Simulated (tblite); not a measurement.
Run report: C3H11O3Si (charge −1), frequency calculation

System: C3H11O3Si, charge −1, SMILES CO[SiH2-](OC)OC.
Method: GFN2-xTB harmonic vibrations, gas phase (tblite 0.8.0).

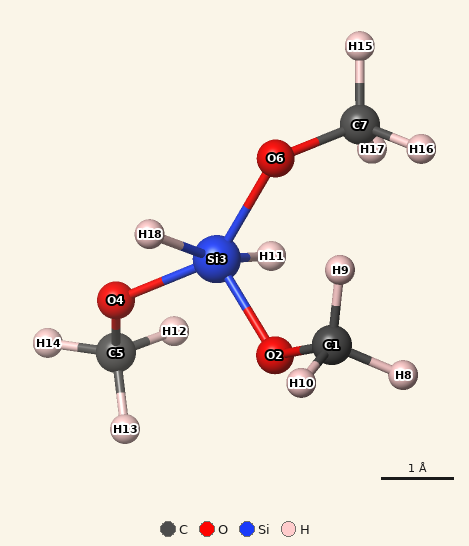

Figure 1. The structure as given in the input (ball-and-stick view, seen at a tilt; atoms are numbered from 1 in the order of the input).

Input file
```
{"job": {"kind": "ir", "xc": "GFN2-xTB", "basis": "xTB"}, "charge": -1, "multiplicity": 1}
C      2.132348    -0.801974     0.219010
O      0.801053    -1.109644     0.096145
Si    -0.354289    -0.013148     0.662995
O     -1.718310    -0.924209     1.114879
C     -2.527425    -1.573266     0.223464
O      0.388986     1.544105     0.736726
C      0.641186     2.351575    -0.340843
H      2.640494    -0.920390    -0.751155
H      2.273896     0.226398     0.562874
H      2.623352    -1.472346     0.941491
H     -0.957776     0.304826    -0.726964
H     -2.604642    -1.025755    -0.728128
H     -2.136225    -2.576335    -0.004452
H     -3.537042    -1.682147     0.645633
H      0.495968     3.406577    -0.062868
H      1.679601     2.234174    -0.695680
H     -0.023315     2.121522    -1.187326
H     -0.089405     0.008373     2.146223
```

The first line tells a small driver script what to run in tblite; the rest is the geometry in Å.

Hardware: 1 CPU thread, shared host.

Run as:
```bash
OMP_NUM_THREADS=1 python <driver script> task.json out
```

What the program printed
```
mode    cm-1     km/mol
  1     -38.8      4.57
  2      48.9      4.70
  3      69.5      0.79
  4     101.8      0.96
  5     113.4      1.75
  6     137.5      1.30
  7     176.1      2.80
  8     192.5      6.67
  9     210.0      1.83
 10     306.0      7.31
 11     377.3      4.47
 12     421.9     20.52
 13     539.6    113.57
 14     651.1    241.04
 15     665.6    326.04
 16     744.3     14.58
 17     831.2    419.42
 18    1038.6    182.65
 19    1081.5    332.05
 20    1111.6    155.93
 21    1130.0     43.16
 22    1135.5     88.75
 23    1154.4      6.92
 24    1155.8      0.51
 25    1157.7      2.56
 26    1161.6     23.56
 27    1169.1      7.23
 28    1175.1      7.68
 29    1413.4      3.35
 30    1417.0      3.26
 31    1426.8     10.55
 32    1498.1      5.59
 33    1500.0      5.21
 34    1507.7      7.39
 35    1513.5      5.00
 36    1514.3      1.34
 37    1521.8      1.32
 38    1597.6    372.43
 39    1929.4    441.55
 40    2785.3    138.65
 41    2808.4    109.01
 42    2811.3    131.84
 43    2821.5    118.49
 44    2824.9    131.33
 45    2845.8    158.53
 46    2856.2    189.11
 47    2866.6    120.56
 48    2935.8     58.93
ZPE 361.821  H(298)-E 393.440  G(298)-E 267.229 kJ/mol  S 423.32 J/(mol K)
```

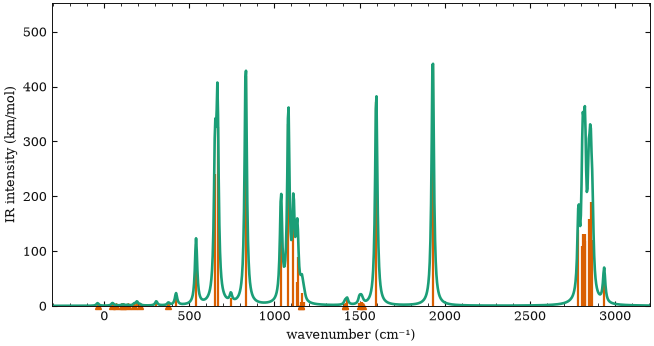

Figure 2. Harmonic infrared spectrum, unscaled: sticks (degenerate modes added up, dark ones marked on the axis) with a Lorentzian envelope of 16 cm⁻¹ full width, scaled to the tallest stick; imaginary modes are drawn at negative wavenumbers. 48 modes from 39i to 2936 cm⁻¹, 1 imaginary beyond 8i (39i cm⁻¹): not a clean minimum; so soft a mode can be a shallow saddle, an incomplete relaxation or noise of the force constants. The strongest line is at 1929 cm⁻¹ (442 km/mol).

Key numbers

```tsv
quantity	value
outcome	converged
total energy	−714.3875 eV
zero-point energy	86.4770 kcal/mol
wall time	0.57 s
peak memory	0.3 GiB
```

Hardware used: one thread of Arm Neoverse V2. The machine was shared with other jobs.
